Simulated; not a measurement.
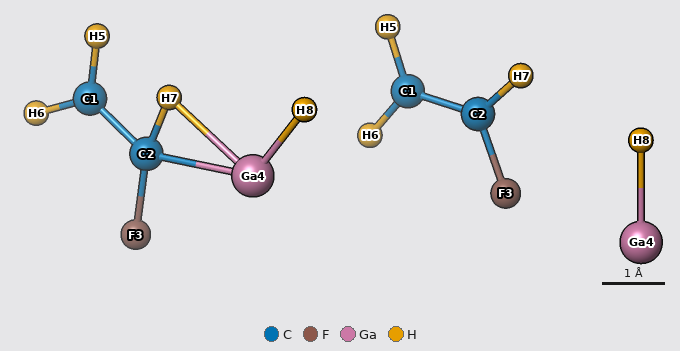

Two geometries of C2H4FGa, drawn at one scale. One is the start of a relaxation, the other its converged end. The picture is a ball-and-stick view, seen at a tilt.

Level of theory: RKS PBE/def2-SVP. Set-up: no spin polarisation; force threshold 0.02 eV/Å; at most 50 steps.

Which geometry has the lower energy?

Answer. The right one is the relaxed one. The run was meant to prepare an end point of a later path (hydrogen shift) calculation, from a guessed geometry; whether the relaxed structure still is that end point isn't judged here. Over 14 accepted moves (15 points after the start) the energy falls by 350.9 kJ/mol. Largest force component: 4.2 eV/Å at the start, 0.0095 eV/Å at the end. The line search rejected the trial step at point 14 of the run, counted from 0. Ga4 moves most after the best rigid fit: 1.35 Å. Largest moves by element: Ga 1.35 Å, F 0.95 Å, H 0.93 Å, C 0.67 Å. Near-neighbour distances that change, for instance: C2–Ga4 2.003 → 3.530 Å, Ga4–H7 1.923 → 3.371 Å, Ga4–H8 1.580 → 1.717 Å, F3–Ga4 2.550 → 2.594 Å. Bonds break, among them: C2–Ga4 (2.00 → 3.53 Å). Bond angles that change, for instance: F3–C2–H7 165.3° → 110.8°, C1–C2–H7 76.4° → 128.0°, C1–C2–F3 118.3° → 121.2°. Cost: 26 s on 2 threads of Intel(R) Xeon(R) Platinum 8175M CPU @ 2.50GHz (Skylake/Cascade Lake), with other jobs on the host, peak memory 0.14 GiB.
